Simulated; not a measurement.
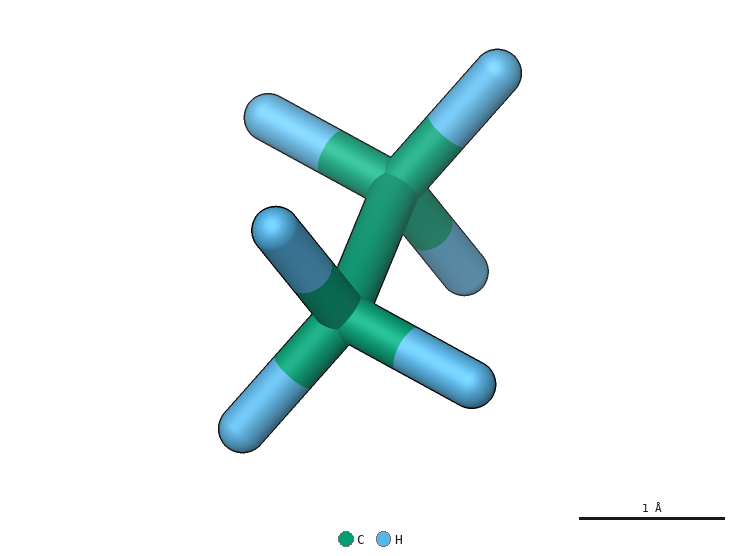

The picture comes from a calculation with the program.

Stick drawing of a structure.

**Count the atoms of each element.**

C₂H₆, 8 atoms: 2 carbon and 6 hydrogen.

**How many sets of symmetry-equivalent atoms are there?**

2: 2 C, 6 H.

**Which point group does it belong to?**

D3d.

The PBE0-D4/def2-TZVP run behind this (8 atoms in its input) took 6.5 s (wall time) on 2 threads of Arm Neoverse V1. The host was shared with other jobs. The program was a development build.
